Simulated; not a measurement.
# Band structure of 2H-WS₂ monolayer

2H-WS₂ monolayer; a = 3.125 Å in the plane. The plot shows bands computed with LDA (a plane-wave cutoff of 420 eV and 18 × 18 × 1 k-points). Zero is the top of the valence band.

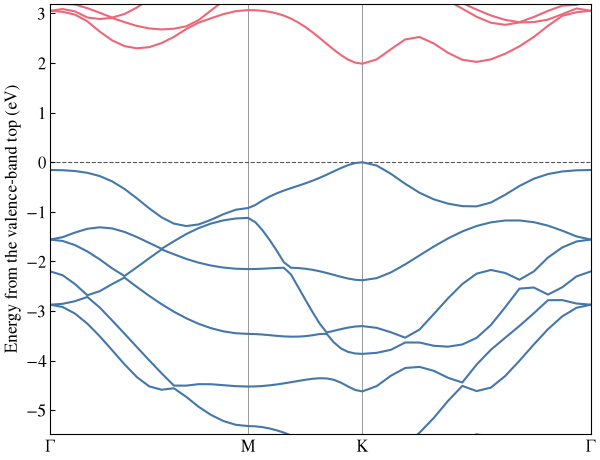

Both band edges lie at K on this path. The smallest gap on the path, 1.99 eV, is a vertical one to within 0.01 eV. Gaps from LDA tend to fall short of measured ones, often by a third or more. Spin–orbit coupling is left out.

Cost of the run (SCF, bands and DOS, LDA, WS2, 3 atoms, k-mesh 18×18×1, cutoff 420 eV): 34 s of wall time on 2 threads of Intel Xeon Platinum 8488C (Sapphire Rapids), shared host.
